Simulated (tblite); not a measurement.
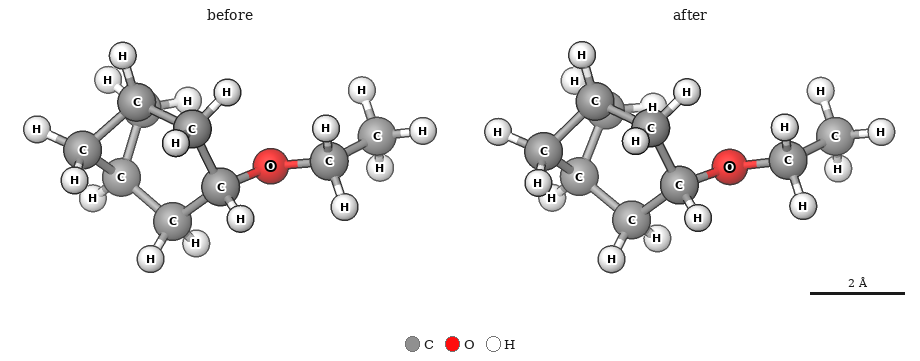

The structure of C$_{9}$H$_{16}$O before (left) and after (right) a relaxation, at one scale.

The picture is a ball-and-stick view, seen face on.

Method: tblite, GFN2-xTB geometry optimisation, gas phase. 

> Summarise the run.

The largest move after the best rigid fit is that of an H atom, 0.22 Å. Largest moves by element: H 0.22 Å, C 0.09 Å, O 0.03 Å. Near-neighbour distances that change, for instance: C–C 1.561 → 1.534 Å, C–O 1.443 → 1.422 Å, C–H 1.106 → 1.088 Å, C–H 1.078 → 1.089 Å. Among the angles between lasting bonds that change: C–C–C 115.7° → 109.5°, C–C–C 115.0° → 109.8°, C–C–H 114.1° → 118.1°. After 39 geometry steps the energy has fallen by 23.7 kJ/mol. Cost: 0.29 s on 1 thread of Arm Neoverse V2 (shared host).
